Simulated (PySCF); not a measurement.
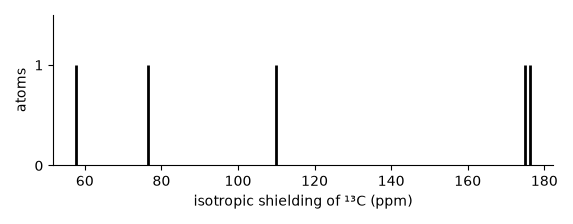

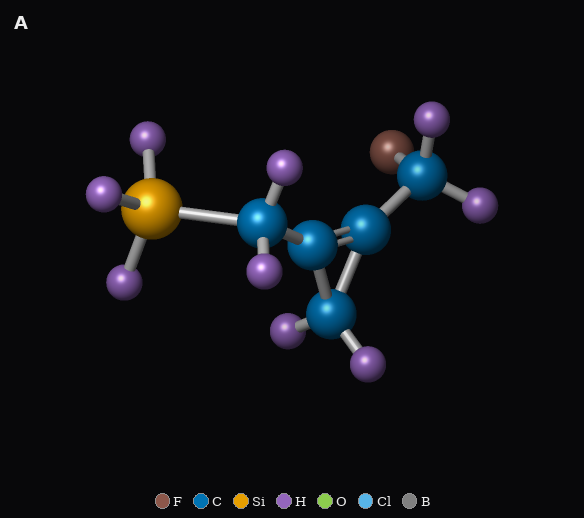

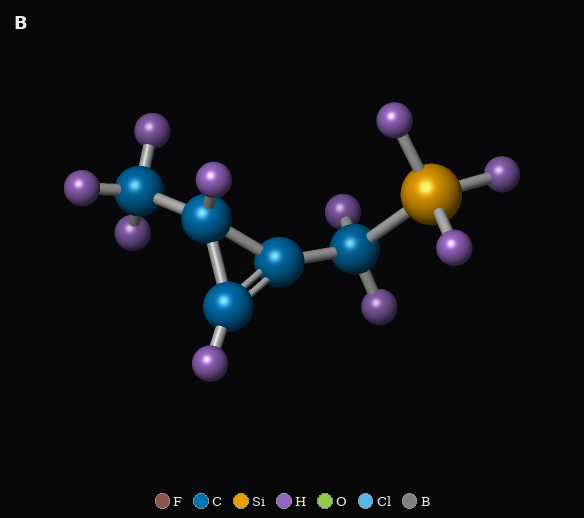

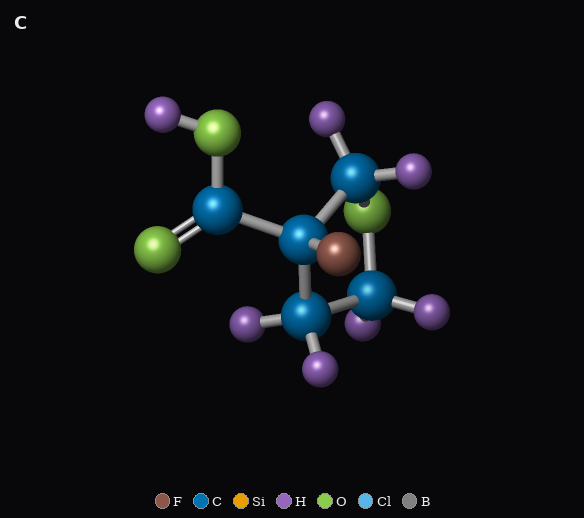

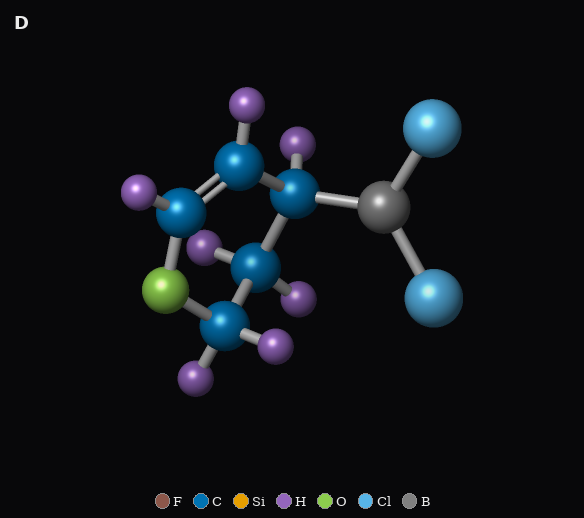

The sticks are computed shieldings of one of the molecules, for one fixed geometry (GFN2-xTB) with near-equal lines merged to their mean. Low shielding means a high chemical shift. Method: GIAO PBE0/pcSseg-1 NMR shielding, non-relativistic, gas phase (PySCF 2.14.0).

**Which molecule gives this pattern?**

A, `FCC1=C(C[SiH3])C1`. Its 5 C atoms give lines at 57.7, 76.4, 110.0, 175.0, 176.3 ppm.

The geometry is semi-empirical. Around B, Si such bond lengths and angles can be off by a tenth of an ångström or more and by several degrees, and values that hang on the shape move with them.

Cost: 4 timed runs behind this (PBE0/pcSseg-1 NMR shielding; inputs of 16 atoms) needed 46 to 68 s of wall time each, on one thread of Arm Neoverse N1. The hosts were shared with other jobs, which can slow a run.
